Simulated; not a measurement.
FH₄NO₂Ti (SMILES [NH2][Ti]([OH])([OH])[F])

Input

```
crystal:
  periodic: [false, false, false]
  atoms:
    - {symbol: N, position_ang: [-0.491710, 0.474962, -1.413810]}
    - {symbol: Ti, position_ang: [0.316225, 0.097633, 0.233105]}
    - {symbol: O, position_ang: [1.168004, -1.467068, 0.060239]}
    - {symbol: O, position_ang: [-0.956936, 0.116241, 1.490485]}
    - {symbol: F, position_ang: [1.497464, 1.354789, 0.659451]}
    - {symbol: H, position_ang: [-1.291322, 1.079734, -1.534172]}
    - {symbol: H, position_ang: [-0.192419, 0.091623, -2.298619]}
    - {symbol: H, position_ang: [1.085992, -2.339603, 0.444749]}
    - {symbol: H, position_ang: [-1.046799, 0.545290, 2.341670]}
basis:
  gaussian: {orbitals: def2-TZVPP}
hamiltonian: {xc: pbe0, dispersion: d4}
output: {orbitals: {seedname: orbitals}}
```

Launched as:

```sh
dft run in.yaml --threads 4 --pin off --events-out ev --progress --plain --max-ram 10444MiB
```

Geometry: PBE0-D4/def2-TZVP.

All numbers below come from RKS PBE0-D4/def2-TZVPP.

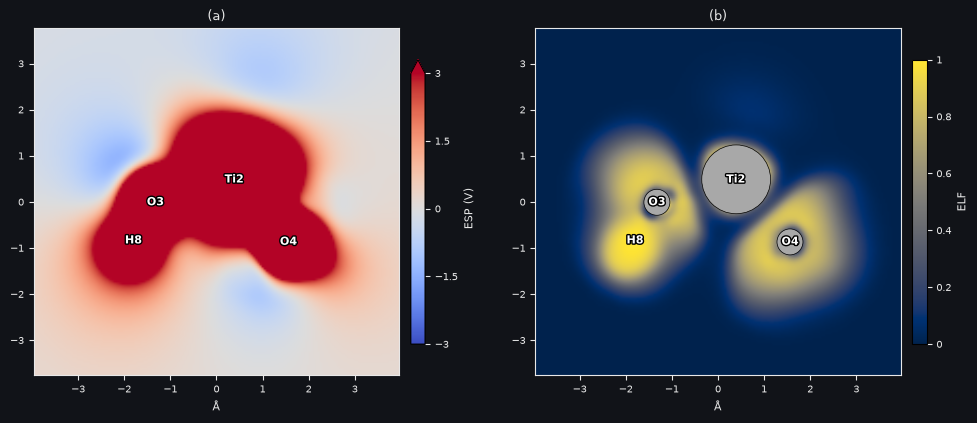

Figure 1. (a) electrostatic potential; (b) ELF on the plane of atoms O3, Ti2 and O4. Grey discs cover the atomic cores in the ELF map.

> Read the bonding off the picture.

- Atoms in the plane: Ti, O and H.
- Ti–O (1.79 Å): the ELF peaks at about 0.85 in the valence shell of O, 0.5 Å from its nucleus, and drops to about 0.25 between the two atoms.
- O–H (0.96 Å): the ELF climbs to about 1 towards the hydrogen, as it does in any bond to H; a covalent bond by its length.
- In this plane, outside the dense part of the molecule, the potential is most negative (−1.4 V) near O3.

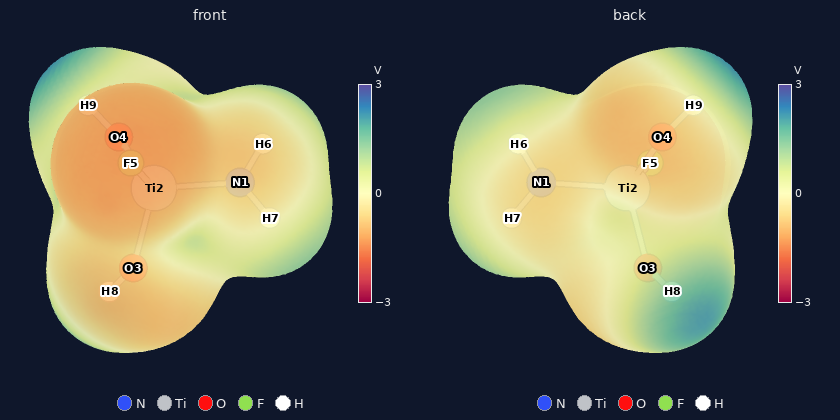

Figure 2. The molecular electrostatic potential painted on the density surface at 0.001 e/bohr³, seen from the front and from behind; red is negative and blue positive.

> Where is the surface potential most negative and most positive?

The most negative region (about −1.3 V) lies over F5, the most positive (about +2.1 V) over H8 and H9.

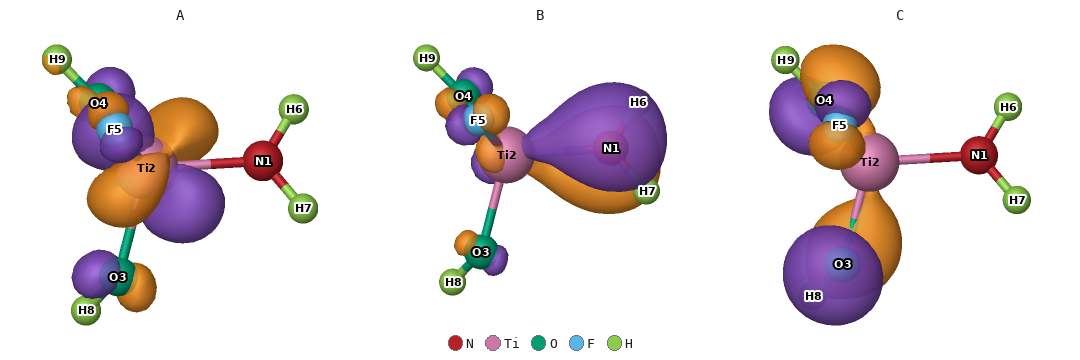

Figure 3. Three frontier orbitals at ±0.15 Å⁻³ᐟ² (orange and purple are the two phases), in no order.

> Which picture is the HOMO−1, the HOMO and the LUMO?

C is the HOMO−1 (−9.57 eV). Its weight (Hirshfeld) is mainly on O3 (about 50 %), O4 (about 25 %), Ti2 (about 10 %) and F5 (about 10 %); largely a combination of lone pairs on O3, O4 and F5. B is the HOMO (−7.59 eV). It lies mainly on N1 (about 65 %) and Ti2 (about 15 %); largely a lone pair of N1. A is the LUMO (−1.43 eV). It lies mainly on Ti2 (about 75 %) and O4 (about 5 %).

> What is the HOMO–LUMO gap?

6.16 eV between the orbital energies.

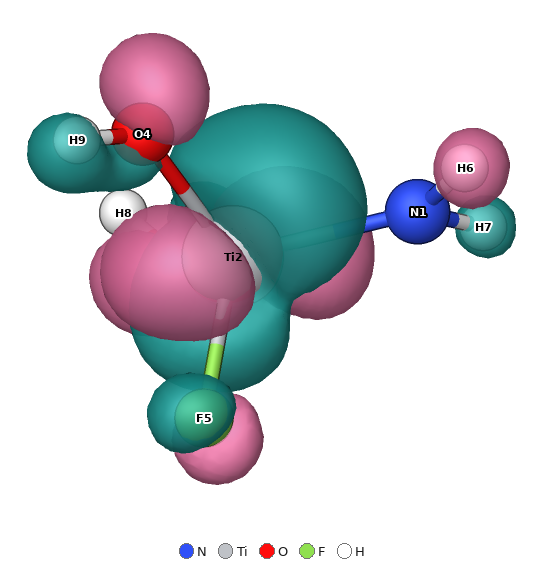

Figure 4. One frontier orbital at ±0.1 Å⁻³ᐟ² (teal and pink are the two phases), seen from one side.

> Which orbital is it: HOMO or LUMO?

The LUMO, at −1.43 eV. By Hirshfeld shares it lies mainly on Ti2 (about 75 %) and O4 (about 5 %).

Timing: a run of the PBE0-D4/def2-TZVPP single point behind this (9 atoms in its input) took 2.7 s of wall time on 4 threads of Arm Neoverse V2. The host was shared with other jobs. The program was a development build.
